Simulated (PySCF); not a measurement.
**C₄H₆FO₂Si (doublet): density, localisation and related maps**

Input file:

```
{"job": {"kind": "epr", "basis": "pcH-1"}, "charge": 0, "multiplicity": 2}
O      2.240548     1.264725     1.219908
C      2.438440     0.978796     0.088460
C      1.842177    -0.021762    -0.852526
C      0.998787    -1.023967    -0.139506
F      1.643747    -2.166697     0.203135
C     -0.260861    -0.859911     0.267805
O     -0.945292     0.253805    -0.032590
Si    -2.485893     0.696803     0.289632
H      1.235728     0.555534    -1.554122
H      2.648873    -0.513087    -1.399311
H     -0.762833    -1.635569     0.830360
H     -3.412129    -0.215896    -0.384594
H     -2.745055     0.658132     1.728110
H     -2.436917     2.028621    -0.286930
```

Launched as:

```sh
OMP_NUM_THREADS=1 python probes_run.py task.json out
```

Geometry: GFN2-xTB.

Computed with UKS B3LYP, pcH-1 on C F H O Si, non-relativistic, mean-field spin-orbit, GIAO in PySCF.

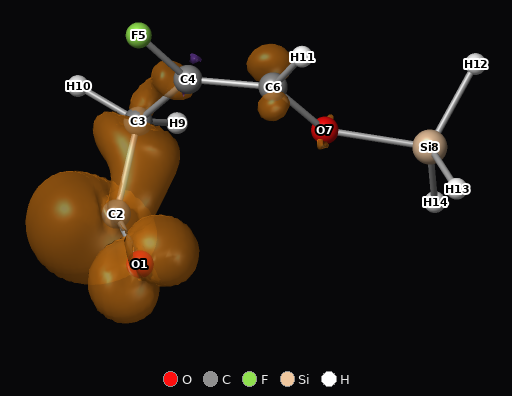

Figure 1. Isosurfaces of the spin density (α minus β) at +0.03 (orange) and −0.03 e/Å³ (purple), seen at an oblique angle.

### Describe the spin distribution.

The unpaired spin (1 electron) lies mostly on C2 (about 0.6), O1 (about 0.3) and C3 (about 0.1), in electrons by Hirshfeld's partition.

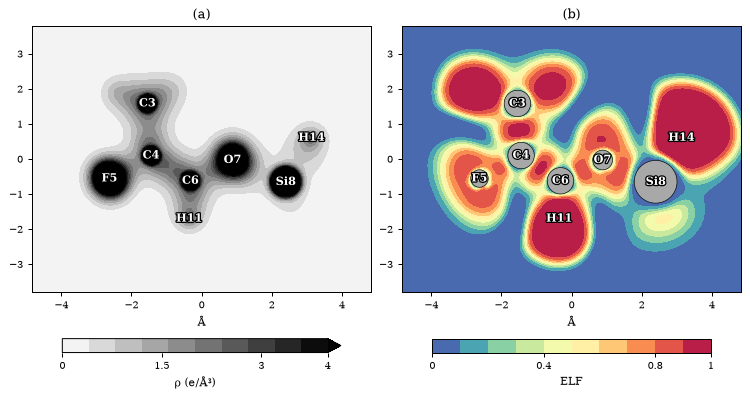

Figure 2. (a) electron density; (b) electron localisation function on the plane of atoms C4, C6 and H11. Grey discs cover the atomic cores in the ELF map.

### Read the bonding off the picture.

- The section cuts through C, F, O, Si and H sites.
- C–C (1.33 Å): ρ at the midpoint is about 2.4 e/Å³; the ELF peaks at about 0.95 between the atoms: a multiple bond.
- C–F (1.36 Å): ρ at the midpoint is about 2.2 e/Å³, with its minimum of 1.7 e/Å³ about 0.5 Å from C; the ELF peaks at about 0.85 between the atoms: a polar covalent bond.
- Si–O (1.64 Å): ρ at the midpoint is about 1.1 e/Å³; the ELF peaks at about 0.90 between the atoms, as expected for a polar covalent bond.
- C–H (1.08 Å): ρ is about 2.1 e/Å³ halfway; the ELF climbs to about 1 towards the hydrogen, as it does in any bond to H; an ordinary covalent bond to hydrogen.
- C–O (1.34 Å): ρ at the midpoint is about 2.3 e/Å³; the ELF peaks at about 0.90 between the atoms (a shared but strongly polarised pair).
- The ELF also peaks beside F5 and O7, away from the bonds: non-bonding electrons, paired or unpaired.

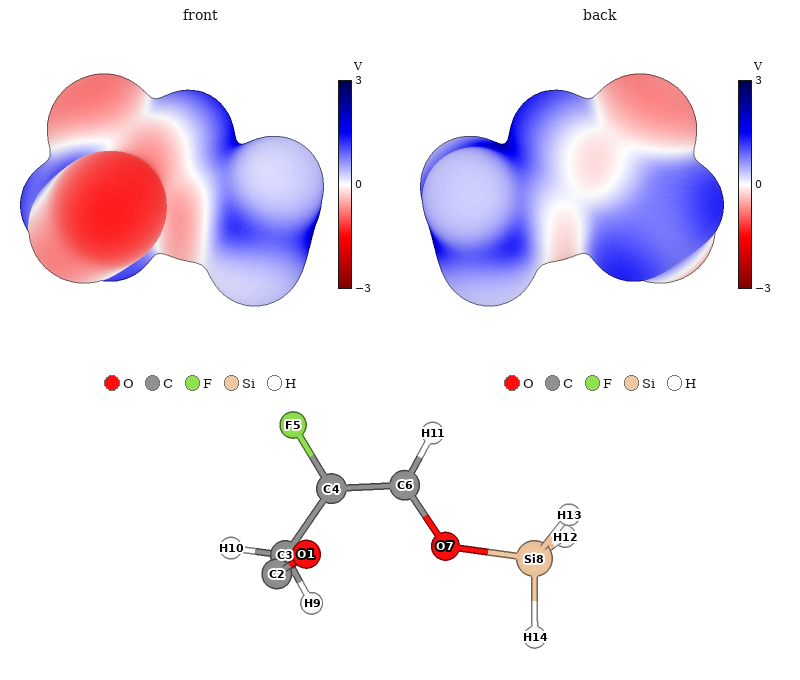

Figure 3. The electrostatic potential painted on the density surface at 0.002 e/bohr³, seen from the front and from behind; the colour scale runs from red (negative) to blue (positive). The bare structure is drawn below in the same view.

### Describe the electrostatic potential map.

The most negative region (about −1.3 V) lies over O1, the most positive (about +2.1 V) over Si8. O1 is a likely acceptor of a hydrogen bond.

The PySCF run behind this (14 atoms in its input) took 68 s of wall time on one thread of Arm Neoverse V2, with a peak memory of 1 GiB. The host was shared with other jobs, which can slow a run.
